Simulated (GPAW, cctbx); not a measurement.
# Structure factors of BaSi₂ by PBE, LDA, revPBE and r²SCAN

BaSi₂ (space group P6/mmm, No. 191), a = 4.192 Å and c = 5.070 Å. The same cell was run with PBE, LDA, revPBE and r²SCAN in GPAW, and the bars show how far three structure factors of the conventional cell lie from those by PBE. The geometry is the one relaxed with PBE. Core electrons are frozen as in free atoms, for r²SCAN as in those by PBE.

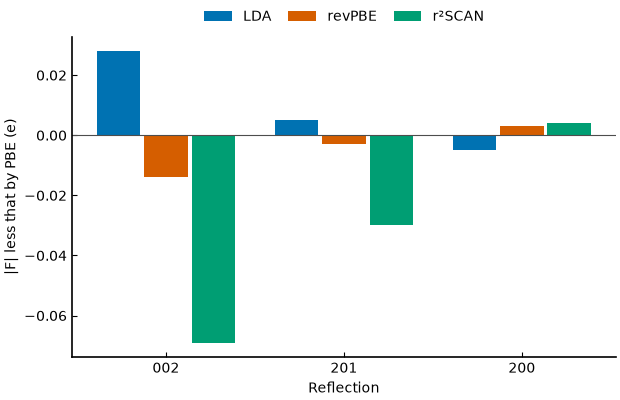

| functional | F(002) (e) | F(201) (e) | F(200) (e) |
| --- | --- | --- | --- |
| PBE | 64.018 | 47.092 | 31.649 |
| LDA | 64.046 | 47.097 | 31.644 |
| revPBE | 64.004 | 47.089 | 31.652 |
| r²SCAN | 63.949 | 47.062 | 31.653 |

The largest difference is −0.069 e, by r²SCAN on 002. For comparison, bonding itself changes |F| of 002 by −0.250 e with PBE, so the functional matters on that scale. The run says nothing on whether this crystal structure is the stable one.

Values given without a source come from calculations.

Wall times of the underlying runs (BaSi2), on shared hosts:

| program | run | level | atoms | k-mesh | cutoff | hardware | runs | wall time |
| --- | --- | --- | --- | --- | --- | --- | --- | --- |
| GPAW | SCF and density | PBE | 3 | 7×7×5 | 450 eV | 4 MPI ranks of Arm Neoverse V1 | 1 | 5.9 s |
| cctbx | structure factors | – | – | – | – | 1 thread of Arm Neoverse V1 | 3 | 0.28 to 0.31 s each |
| GPAW | SCF and density | LDA | 3 | 7×7×5 | 450 eV | 4 MPI ranks of Arm Neoverse V1 | 1 | 5.4 s |
| GPAW | SCF and density | revPBE | 3 | 7×7×5 | 450 eV | 4 MPI ranks of Arm Neoverse V1 | 1 | 5.7 s |
| GPAW | SCF and density | r2SCAN | 3 | 7×7×5 | 450 eV | 4 MPI ranks of Arm Neoverse V1 | 1 | 11 s |

Each time is that of one step. Some steps read the files of earlier runs, which need not all be listed here.
